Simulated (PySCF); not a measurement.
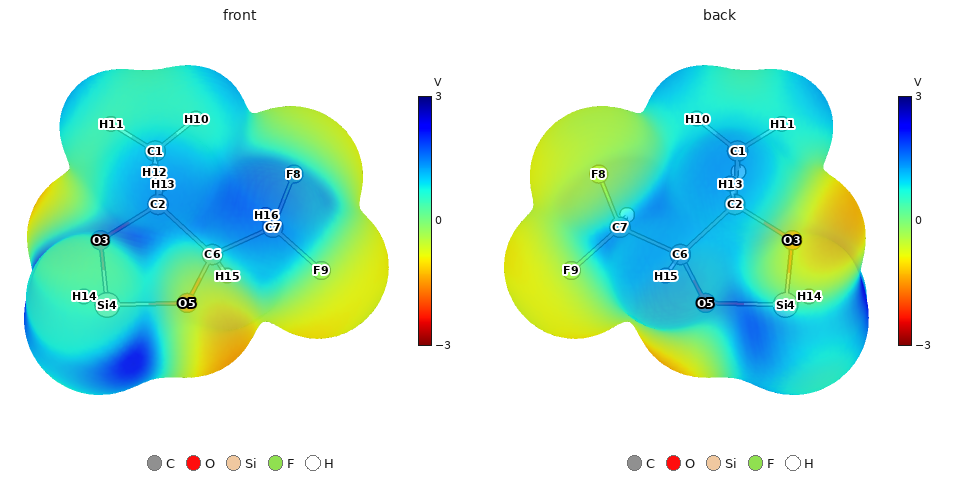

Figure. C$_{4}$H$_{7}$F$_{2}$O$_{2}$Si (doublet). The molecular electrostatic potential painted on the density surface at 0.004 e/bohr³, seen from the front and from behind; the colour scale runs from red (negative) to blue (positive).

Geometry: GFN2-xTB.

The calculation used UKS B3LYP, pcH-1 on C F H O Si, non-relativistic, mean-field spin-orbit, GIAO in PySCF 2.14.0, density-fitted response routines.

The calculation's input:

```
{"job": {"kind": "epr", "basis": "pcH-1"}, "charge": 0, "multiplicity": 2}
C     -1.169557    -1.067051    -0.274380
C     -0.381023    -0.406971     0.849554
O     -1.195997     0.532970     1.501997
Si    -0.974270     2.052325     0.915466
O      0.433181     1.698722     0.106673
C      0.854015     0.397221     0.363283
C      1.525232    -0.159353    -0.887207
F      1.786075    -1.483605    -0.747020
F      2.723078     0.434539    -1.077135
H     -0.615592    -1.894695    -0.706926
H     -2.101920    -1.446046     0.137453
H     -1.407580    -0.336924    -1.045290
H     -0.078051    -1.157668     1.586412
H     -1.946731     2.441870    -0.095666
H      1.610732     0.416740     1.161131
H      0.930809    -0.013131    -1.799755
```

Command:

```sh
OMP_NUM_THREADS=1 python probes_run.py task.json out
```

Q: Which sites attract a positive test charge, and which a negative one?

A: A positive charge is drawn to the negative regions and a negative charge to the positive ones. The most negative region (about −1.4 V) lies over O3 and O5, the most positive (about +2.3 V) over Si4.

The PySCF run behind this (16 atoms in its input) took 87 s on one thread of AMD EPYC 7R43, with a peak memory of 1.1 GiB. The host was shared with other jobs, which can slow a run.
